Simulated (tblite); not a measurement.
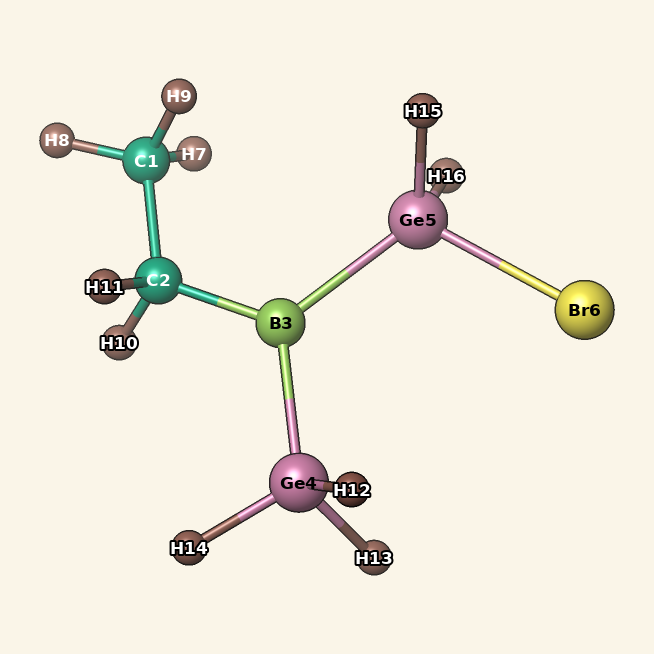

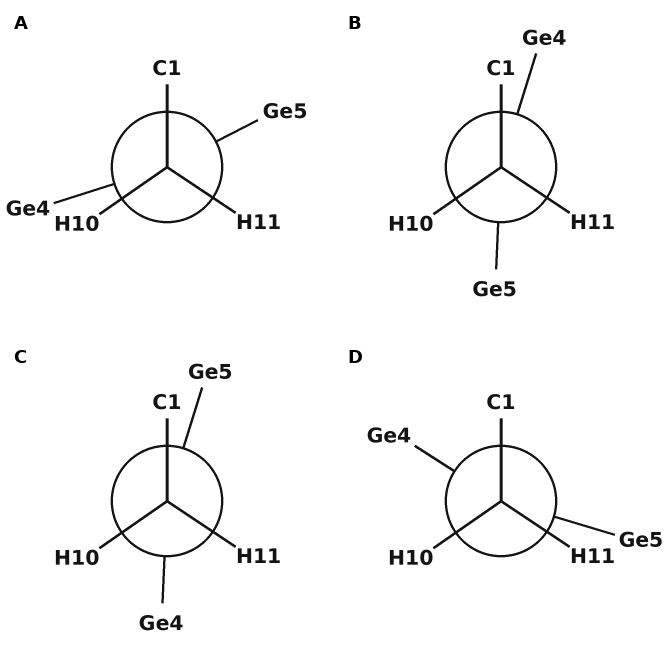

Atoms fade into the background with distance from the viewer. Bonds that would overlap in a projection are set slightly apart. Computed geometry: GFN2-xTB optimisation. A GFN2-xTB frequency run at this geometry shows a minimum.

**Which Newman projection shows the view along C2–B3, with C2 in front?**

C. The torsion angle C1–C2–B3–Ge4 is −177°, antiperiplanar (anti).

Time and hardware: the GFN2-xTB harmonic vibrations run behind this needed 0.66 s of wall time on one thread of Arm Neoverse V1. Shared host.
